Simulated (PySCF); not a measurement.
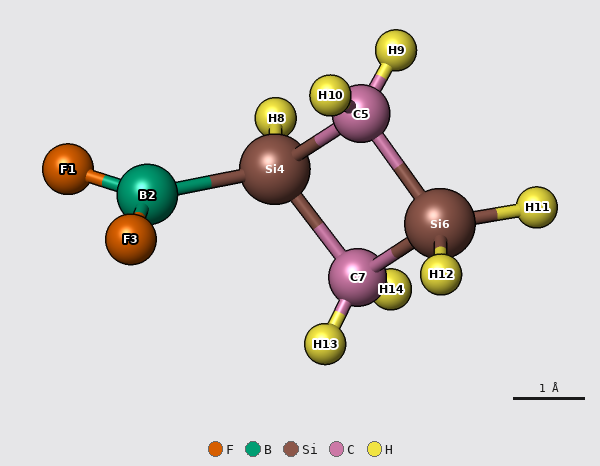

Figure 1. The structure as given in the input (ball-and-stick view, seen at a tilt; atoms are numbered from 1 in the order of the input). Bond lengths as drawn: B–F 1.32 Å, B–Si 1.97 Å, C–H 1.09 Å, C–Si 1.92 to 1.93 Å and H–Si 1.46 to 1.47 Å.

**Spin–spin coupling calculation, with input and output: C₂H₇BF₂Si₂**

C₂H₇BF₂Si₂, computed with PBE0/6-31G indirect spin-spin coupling, non-relativistic, gas phase (PySCF 2.14.0).

The geometry comes from this level: GFN2-xTB. It belongs to a series of runs on one base structure; here: PBE0/6-31G; aux def2-qzvpp-jkfit. Figures and captions count atoms from 1; the log counts them from 0 in places.

**Input**
```
{"job": {"kind": "j", "xc": "PBE0", "basis": "6-31G", "scf": {"aux": "def2-qzvpp-jkfit"}}, "charge": 0, "multiplicity": 1}
F      3.589565     0.488552    -0.271818
B      2.300592     0.779697    -0.233879
F      2.087018     2.075112    -0.387720
Si     0.863097    -0.542790     0.019053
C     -0.426871    -0.084327     1.378829
Si    -1.835187     0.104693     0.090024
C     -0.577412    -0.423095    -1.258429
H      1.341243    -1.929435     0.169088
H     -0.596991    -0.872223     2.106430
H     -0.205321     0.816777     1.945332
H     -2.954086    -0.821960     0.272605
H     -2.336222     1.472176    -0.056738
H     -0.433741     0.302662    -2.054824
H     -0.816360    -1.366310    -1.740119
```

The first line tells a small driver script what to run in PySCF; the rest is the geometry in Å.

Run as:
```bash
OMP_NUM_THREADS=1 python <driver script> task.json out
```

**The program's output**
```
final grid: 118288 points
cycle   1  E = -883.1909309677  dE =  7.598e-01  |g| = 7.790e-01  |ddm| = 3.404e+00
cycle   2  E = -883.0590561544  dE =  1.319e-01  |g| = 1.139e+00  |ddm| = 1.544e+00
cycle   3  E = -883.3204966372  dE = -2.614e-01  |g| = 3.686e-02  |ddm| = 9.318e-01
cycle   4  E = -883.3206607394  dE = -1.641e-04  |g| = 2.804e-02  |ddm| = 5.605e-02
cycle   5  E = -883.3208353400  dE = -1.746e-04  |g| = 4.470e-03  |ddm| = 2.900e-02
cycle   6  E = -883.3208412180  dE = -5.878e-06  |g| = 9.488e-04  |ddm| = 7.556e-03
cycle   7  E = -883.3208413739  dE = -1.558e-07  |g| = 5.302e-04  |ddm| = 1.351e-03
cycle   8  E = -883.3208414313  dE = -5.744e-08  |g| = 4.382e-05  |ddm| = 5.525e-04
cycle   9  E = -883.3208414320  dE = -6.846e-10  |g| = 5.530e-06  |ddm| = 8.992e-05
converged SCF energy = -883.3208414320

Indirect spin-spin couplings (Hz)
  i      j    bonds     total        FC       PSO       DSO        SD
  0 F    1 B    1   -153.902   -98.994   -54.867     1.291    -1.333
  0 F    2 F    2   -208.972   141.104  -354.819    -0.338     5.081
  0 F    3 Si   2    -50.882   -47.245    -0.387    -0.009    -3.240
  0 F    4 C    3      3.309     4.258    -0.460    -0.145    -0.343
  0 F    5 Si   4     -1.017    -0.286    -0.688     0.150    -0.193
  0 F    6 C    3      3.298     4.247    -0.459    -0.145    -0.345
  0 F    7 H    3     -7.027    -6.778    -0.293     0.059    -0.015
  0 F    8 H    4      0.634     1.298     0.290    -0.693    -0.262
  0 F    9 H    4      0.190     0.098     0.356    -0.359     0.094
  0 F   10 H    5      0.680     1.090     0.354    -0.835     0.072
  0 F   11 H    5      0.652     1.011     0.288    -0.642    -0.005
  0 F   12 H    4      0.204     0.109     0.357    -0.357     0.095
  0 F   13 H    4      0.638     1.302     0.290    -0.692    -0.262
  1 B    2 F    1   -159.255  -105.504   -53.751     1.315    -1.315
  1 B    3 Si   1   -130.172  -129.745     0.546    -0.206    -0.766
  1 B    4 C    2      1.600     1.706    -0.086     0.042    -0.062
  1 B    5 Si   3     -2.808    -2.764    -0.049     0.011    -0.007
  1 B    6 C    2      1.602     1.709    -0.087     0.042    -0.062
  1 B    7 H    2      8.054     8.072    -0.026    -0.022     0.031
  1 B    8 H    3      3.275     3.421     0.071    -0.187    -0.029
  1 B    9 H    3      3.662     3.392    -0.051     0.304     0.017
  1 B   10 H    4      0.737     0.957     0.064    -0.290     0.006
  1 B   11 H    4      1.217     1.256     0.000    -0.033    -0.006
  1 B   12 H    3      3.668     3.396    -0.051     0.305     0.017
  1 B   13 H    3      3.280     3.426     0.071    -0.187    -0.029
  2 F    3 Si   2    -50.960   -47.972    -0.189    -0.018    -2.781
  2 F    4 C    3     -1.526    -1.125    -0.237     0.034    -0.198
  2 F    5 Si   4     -0.739    -0.540    -0.114     0.017    -0.101
  2 F    6 C    3     -1.531    -1.128    -0.238     0.034    -0.199
  2 F    7 H    3     24.760    25.383     0.571    -1.379     0.185
  2 F    8 H    4     -0.929    -0.307     0.374    -0.830    -0.165
  2 F    9 H    4      0.303    -0.039    -0.324     0.629     0.038
  2 F   10 H    5     -0.669     0.050     0.131    -0.849    -0.001
  2 F   12 H    4      0.291    -0.053    -0.323     0.629     0.038
  2 F   13 H    4     -0.934    -0.312     0.375    -0.831    -0.166
  3 Si   4 C    1    -45.556   -43.468    -0.475    -0.113    -1.500
  3 Si   5 Si   2    -15.336   -15.069    -0.352     0.012     0.073
  3 Si   6 C    1    -45.541   -43.453    -0.474    -0.113    -1.501
  3 Si   7 H    1   -187.744  -188.366     1.318    -0.407    -0.289
  3 Si   8 H    2      8.826     9.059    -0.091     0.058    -0.199
  3 Si   9 H    2      8.315     8.605    -0.125     0.056    -0.221
  3 Si  10 H    3     -3.167    -3.502     0.070     0.214     0.052
  3 Si  11 H    3     -2.159    -2.444     0.041     0.192     0.052
  3 Si  12 H    2      8.305     8.595    -0.125     0.057    -0.221
  3 Si  13 H    2      8.830     9.061    -0.091     0.058    -0.199
  4 C    5 Si   1    -48.659   -46.757    -0.382    -0.099    -1.421
  4 C    6 C    2      7.629     7.476     0.120     0.033         -
  4 C    7 H    2     -1.082    -1.081     0.136    -0.137         -
  4 C    8 H    1    138.057   135.761     1.343     0.953         -
  4 C    9 H    1    137.173   134.842     1.365     0.966         -
  4 C   10 H    2     -0.280    -0.202     0.132    -0.210         -
  4 C   11 H    2     -0.304    -0.232     0.128    -0.200         -
  4 C   12 H    3      5.061     5.259     0.088    -0.286         -
  4 C   13 H    3      3.282     3.447     0.092    -0.256         -
  5 Si   6 C    1    -48.680   -46.781    -0.379    -0.099    -1.420
  5 Si   7 H    3     -3.383    -3.678     0.046     0.202     0.047
  5 Si   8 H    2      9.410     9.693    -0.157     0.099    -0.225
  5 Si   9 H    2      9.380     9.678    -0.150     0.095    -0.243
  5 Si  10 H    1   -189.128  -189.864     1.374    -0.312    -0.327
  5 Si  11 H    1   -191.520  -192.244     1.372    -0.318    -0.330
  5 Si  12 H    2      9.377     9.675    -0.150     0.095    -0.243
  5 Si  13 H    2      9.405     9.688    -0.157     0.099    -0.225
  6 C    7 H    2     -1.095    -1.095     0.135    -0.136         -
  6 C    8 H    3      3.285     3.450     0.092    -0.256         -
  6 C    9 H    3      5.048     5.245     0.088    -0.285         -
  6 C   10 H    2     -0.275    -0.198     0.132    -0.209         -
  6 C   11 H    2     -0.302    -0.230     0.128    -0.200         -
  6 C   12 H    1    137.126   134.792     1.367     0.967         -
  6 C   13 H    1    138.042   135.744     1.344     0.954         -
  7 H    8 H    3      7.010     6.759    -0.076     0.327         -
  7 H    9 H    3      3.429     4.674     0.380    -1.625         -
  7 H   10 H    4      1.055     1.575     0.102    -0.622         -
  7 H   11 H    4     -0.933     0.433     0.266    -1.632         -
  7 H   12 H    3      3.429     4.674     0.380    -1.625         -
  7 H   13 H    3      7.030     6.777    -0.077     0.330         -
  8 H    9 H    2    -23.078   -22.375     1.041    -1.743         -
  8 H   10 H    3      6.049     5.978    -0.032     0.103         -
  8 H   11 H    3      3.566     4.978     0.388    -1.800         -
  8 H   12 H    4     -2.899    -1.605     0.570    -1.864         -
  8 H   13 H    4      1.147     1.761     0.279    -0.893         -
  9 H   10 H    3      2.585     3.901     0.367    -1.684         -
  9 H   11 H    3      6.055     5.953    -0.040     0.143         -
  9 H   12 H    4      1.567     2.319     0.337    -1.089         -
  9 H   13 H    4     -2.900    -1.605     0.570    -1.864         -
 10 H   11 H    2      3.215     4.959     0.131    -1.874         -
 10 H   12 H    3      2.582     3.899     0.367    -1.684         -
 10 H   13 H    3      6.051     5.980    -0.032     0.104         -
 11 H   12 H    3      6.060     5.958    -0.040     0.142         -
 11 H   13 H    3      3.570     4.984     0.388    -1.801         -
 12 H   13 H    2    -23.086   -22.384     1.041    -1.743         -
```

**Results in brief**

```json
{"quantity": "outcome", "value": "converged"}
{"quantity": "total energy", "value": "−883.320841 hartree"}
{"quantity": "HOMO", "value": "−7.88 eV"}
{"quantity": "LUMO", "value": "−1.35 eV"}
{"quantity": "dipole moment", "value": "1.57 D"}
{"quantity": "hardware", "value": "1 CPU thread, shared host"}
{"quantity": "wall time", "value": "16 s"}
{"quantity": "peak memory", "value": "0.58 GiB"}
```

Settings chosen away from the usual ones: PBE0/6-31G; aux def2-qzvpp-jkfit.

Hardware used: one thread of Arm Neoverse V1. The machine was shared with other jobs.
